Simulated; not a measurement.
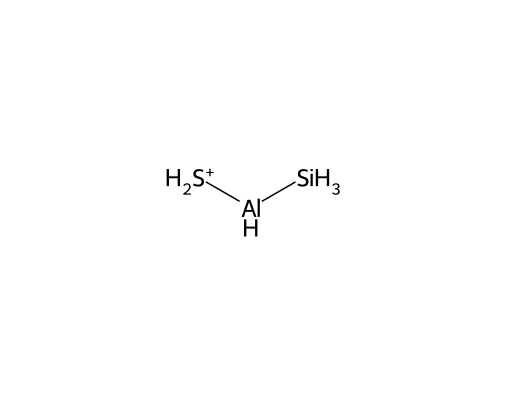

Simulated data, not a measurement (program: the program).

2D structure. The species has charge +1 and is a spin singlet.

### Write the SMILES.

[SiH3][AlH][SH2+]

### Give the formula, hydrogens included.

AlH6SSi, charge +1.

### An optimisation with PBE0-D4/def2-TZVP gave a structure of which point group?

C1.

The PBE0-D4/def2-TZVP relaxation behind this (9 atoms in its input) took 92 s on 2 threads of Arm Neoverse V1. The host was shared with other jobs. The program was a development build.
